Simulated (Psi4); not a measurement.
# TPSS/6-31G(d) (spherical functions) run of C2HCl2F (SMILES FC=C(Cl)Cl)

Aim: the vertical singlet–triplet gap of C2HCl2F at TPSS/6-31G* (spherical functions), from 2 runs. Input form: an ASE script.

The results are computed with Psi4 1.11.

## (1) The system as given

C2HCl2F has 6 atoms, charge 0, and is taken as a singlet. As SMILES, `FC=C(Cl)Cl`. Geometry: relaxed at PBE0-D4/def2-TZVP.

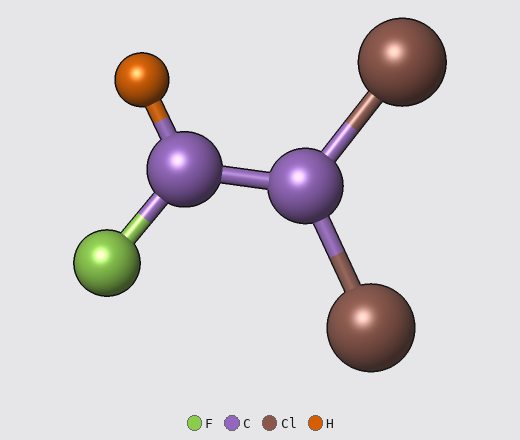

Viewed from a chosen angle; fluorine green, carbon purple, chlorine brown, hydrogen orange.

## (2) The energy at TPSS/6-31G(d) (spherical functions)

c2hcl2f_ase.py reads:

```python
import numpy as np
from ase.calculators.psi4 import Psi4
from ase import Atoms

a = Atoms(['F', 'C', 'C', 'Cl', 'Cl', 'H'], positions=[
    [0.369860, -1.453540, 1.016570],
    [0.335170, -0.183710, 0.639080],
    [-0.249490, 0.193990, -0.489960],
    [-1.002700, -0.907170, -1.549080],
    [-0.269610, 1.845290, -0.936840],
    [0.816790, 0.505150, 1.320220],
])
calc = Psi4(atoms=a, method='tpss', basis='6-31G*', memory='2200MB', num_threads=1, charge=0, multiplicity=1, label='calc')
calc.psi4.set_options({'puream': True, 'e_convergence': 1e-09, 'd_convergence': 1e-08, 'scf_type': 'pk', 'dft_radial_points': 99, 'dft_spherical_points': 590})
a.calc = calc

print(f'energy: {a.get_potential_energy():.6f} eV')
```

Command:

```bash
$ python c2hcl2f_ase.py
```

calc.dat:

```text
[...]
  Running in c1 symmetry.
[...]
  Nuclear repulsion =  265.257491662507050
[...]
  Multiplicity = 1
[...]
  Nalpha       = 28
  Nbeta        = 28
[...]
    Number of basis functions: 80
[...]
   @RKS iter   1: -1096.90869129717066    1.18664e-01   5.86191e-03 ADIIS/DIIS
[...]
   @RKS iter  12: -1097.02667646578379    2.27374e-13   1.71992e-09 DIIS
[...]
    Orbital Energies [Eh]
    ---------------------
    Doubly Occupied:
       1A   -101.013980     2A   -101.012465     3A    -24.456431
       4A    -10.109145     5A    -10.099468     6A     -9.267573
       7A     -9.265862     8A     -7.049353     9A     -7.047640
      10A     -7.037002    11A     -7.036903    12A     -7.035428
      13A     -7.035101    14A     -1.170896    15A     -0.872782
      16A     -0.792594    17A     -0.701174    18A     -0.554455
      19A     -0.501171    20A     -0.476726    21A     -0.429554
      22A     -0.417220    23A     -0.367040    24A     -0.348014
      25A     -0.314391    26A     -0.303223    27A     -0.289273
      28A     -0.220830
[...]
  @RKS Final Energy: -1097.02667646578379
   => Energetics <=
    Nuclear Repulsion Energy =            265.2574916625070500
    One-Electron Energy =               -2040.7607065104889443
    Two-Electron Energy =                 756.7654044565105096
    DFT Exchange-Correlation Energy =     -78.2888660743124660
    Empirical Dispersion Energy =           0.0000000000000000
    VV10 Nonlocal Energy =                  0.0000000000000000
    Total Energy =                      -1097.0266764657837939
[...]
 Multipole Moments:
 ------------------------------------------------------------------------------------
     Multipole            Electronic (a.u.)      Nuclear  (a.u.)        Total (a.u.)
 ------------------------------------------------------------------------------------
 L = 1.  Multiply by 2.5417464519 to convert [e a0] to [Debye]
 Dipole X            :         -0.7718217            1.0074456            0.2356239
 Dipole Y            :         -0.8657953            1.0798372            0.2140419
 Dipole Z            :         -1.1508463            1.5147033            0.3638569
 Magnitude           :                                                    0.4834506
[...]
```

On the terminal:

```text
energy: -29851.616372 eV
```

Run time: 25 s. Hardware: 1 thread of Intel Xeon Platinum 8488C (Sapphire Rapids), shared host; peak memory 1.1 GiB.

## (3) The triplet, same level

run_ase.py reads:

```python
import numpy as np
from ase.calculators.psi4 import Psi4
from ase import Atoms

atoms = Atoms(['F', 'C', 'C', 'Cl', 'Cl', 'H'], positions=[
    [0.369860, -1.453540, 1.016570],
    [0.335170, -0.183710, 0.639080],
    [-0.249490, 0.193990, -0.489960],
    [-1.002700, -0.907170, -1.549080],
    [-0.269610, 1.845290, -0.936840],
    [0.816790, 0.505150, 1.320220],
])
calc = Psi4(atoms=atoms, method='tpss', basis='6-31G*', memory='2200MB', num_threads=1, charge=0, multiplicity=3, label='c2hcl2f', reference='uks')
calc.psi4.set_options({'puream': True, 'e_convergence': 1e-09, 'd_convergence': 1e-08, 'scf_type': 'pk', 'dft_radial_points': 99, 'dft_spherical_points': 590, 'maxiter': 100})
atoms.calc = calc

print(f'energy: {atoms.get_potential_energy():.6f} eV')
```

Command:

```bash
$ python run_ase.py
```

c2hcl2f.dat:

```text
[...]
  Running in c1 symmetry.
[...]
  Nuclear repulsion =  265.257491662507050
[...]
  Multiplicity = 3
[...]
  Nalpha       = 29
  Nbeta        = 27
[...]
    Number of basis functions: 80
[...]
   @UKS iter   1: -1096.67700280342046    3.50352e-01   7.43310e-03 DIIS/ADIIS
[...]
   @UKS iter  15: -1096.87875882761455   -2.27374e-13   4.65916e-09 DIIS
[...]
   @S^2 Observed:                2.007484931E+00
[...]
    Orbital Energies [Eh]
    ---------------------
    Alpha Occupied:
       1A   -101.027018     2A   -101.022476     3A    -24.455883
       4A    -10.100180     5A    -10.076001     6A     -9.279099
       7A     -9.274628     8A     -7.059888     9A     -7.055472
      10A     -7.050606    11A     -7.048235    12A     -7.046144
      13A     -7.043677    14A     -1.168584    15A     -0.881923
      16A     -0.799669    17A     -0.714811    18A     -0.555267
      19A     -0.498609    20A     -0.479419    21A     -0.447062
      22A     -0.419328    23A     -0.384509    24A     -0.344286
      25A     -0.321254    26A     -0.316408    27A     -0.295789
      28A     -0.250016    29A     -0.072188
    Alpha Virtual:
[...]
  @UKS Final Energy: -1096.87875882761455
   => Energetics <=
    Nuclear Repulsion Energy =            265.2574916625070500
    One-Electron Energy =               -2040.4701009167179109
    Two-Electron Energy =                 756.6667742138487256
    DFT Exchange-Correlation Energy =     -78.3329237872525681
    Empirical Dispersion Energy =           0.0000000000000000
    VV10 Nonlocal Energy =                  0.0000000000000000
    Total Energy =                      -1096.8787588276145470
[...]
 Multipole Moments:
 ------------------------------------------------------------------------------------
     Multipole            Electronic (a.u.)      Nuclear  (a.u.)        Total (a.u.)
 ------------------------------------------------------------------------------------
 L = 1.  Multiply by 2.5417464519 to convert [e a0] to [Debye]
 Dipole X            :         -0.9003118            1.0074456            0.1071338
 Dipole Y            :         -0.8193787            1.0798372            0.2604586
 Dipole Z            :         -1.3899175            1.5147033            0.1247858
 Magnitude           :                                                    0.3080387
[...]
```

The script printed:

```text
energy: -29847.591328 eV
```

Wall time 44 s (1 thread of Intel Xeon Platinum 8488C (Sapphire Rapids), shared host); peak memory 1.1 GiB.

## (4) Outcome

At TPSS/6-31G* (spherical functions):

| quantity | value |
| --- | --- |
| singlet: total energy | -1097.02668 Eh |
| singlet: dipole moment | 1.23 D |
| singlet: HOMO energy | -6.01 eV |
| singlet: LUMO energy | -0.87 eV |
| singlet: HOMO–LUMO gap | 5.14 eV |
| triplet: total energy | -1096.87876 Eh |
| triplet: dipole moment | 0.78 D |
| triplet: HOMO energy (highest over α and β) | -1.96 eV |
| triplet: ⟨S²⟩ | 2.007 |
| vertical energy of the triplet above the singlet | 4.025 eV |

In words: At this shape the triplet lies 4.03 eV (93 kcal/mol) above the singlet.
